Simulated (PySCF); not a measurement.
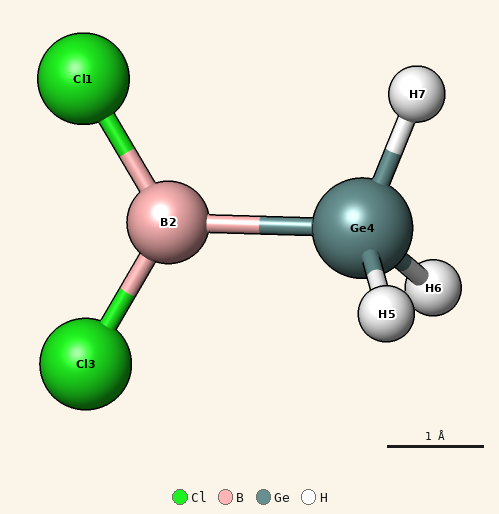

**Figure 1.** The structure (ball-and-stick view, seen at a tilt; atoms are numbered from 1 in the order of the input). Sticks mark near contacts.

**GeBH₃Cl₂: single-point calculation**

System: GeBH₃Cl₂, multiplicity 3, SMILES Cl[B](Cl)[GeH3].
Method: B3LYP/cc-pVDZ, UKS (PySCF 2.14.0).

The geometry is that of the parent species in another charge or spin state. The geometry comes from this level: PBE0-D4/def2-TZVP.

The input (job.py)
```python
from pyscf import gto, dft

molecule = gto.Mole()
molecule.atom = 'input.xyz'
molecule.spin = 2
molecule.basis = 'cc-pvdz'
molecule.charge = 0
molecule.verbose = 3
molecule.max_memory = 1860
molecule.build()

myscf = dft.UKS(molecule, xc='b3lyp')
myscf.conv_tol = 1e-10
myscf.grids.level = 5
myscf.kernel()
if not myscf.converged:
    myscf = myscf.newton().run(myscf.mo_coeff, myscf.mo_occ)

e_final = myscf.e_tot
print('E = %.10f Eh' % e_final)
```

File input.xyz
```
7
BCl2GeH3
Cl     1.749500    -1.428200     1.208700
B      0.206400    -1.021900     0.511500
Cl    -1.082400    -2.191800     0.604700
Ge    -0.123100     0.798500    -0.412200
H     -0.556200     0.560600    -1.868300
H     -1.266100     1.534300     0.306700
H      1.133300     1.680500    -0.396700
```

Machine: 1 thread of Arm Neoverse V1, 112 GiB of memory available, shared host.

Launch command:
```bash
OMP_NUM_THREADS=1 python job.py
```

Output
```
WARN: HOMO -0.102879817491832 >= LUMO -0.299465249982177

WARN: HOMO -0.143712649056798 >= LUMO -0.240901975827438

WARN: HOMO -0.133497790238843 >= LUMO -0.229020688741722

WARN: HOMO -0.143691248376418 >= LUMO -0.233325435384065

WARN: HOMO -0.141969858323685 >= LUMO -0.231455223022651

WARN: HOMO -0.142796476809024 >= LUMO -0.231454249636554

WARN: HOMO -0.142735850250627 >= LUMO -0.231270472714012

WARN: HOMO -0.142729505950408 >= LUMO -0.231260860565801

WARN: HOMO -0.142755128604937 >= LUMO -0.231287581525453

WARN: HOMO -0.142758008737429 >= LUMO -0.231287864789168

WARN: HOMO -0.142757497245073 >= LUMO -0.231287343018756

WARN: HOMO -0.142758086458107 >= LUMO -0.23128793775097

converged SCF energy = -3024.02628813833  <S^2> = 2.0046325  2S+1 = 3.0030867
E = -3024.0262881383 Eh
```

Key numbers

```tsv
quantity	value
outcome	converged
total energy	−3024.026288 hartree
basis functions	92
⟨S²⟩	2.005
dipole moment	1.81 D
wall time	45 s
peak memory	0.51 GiB
```
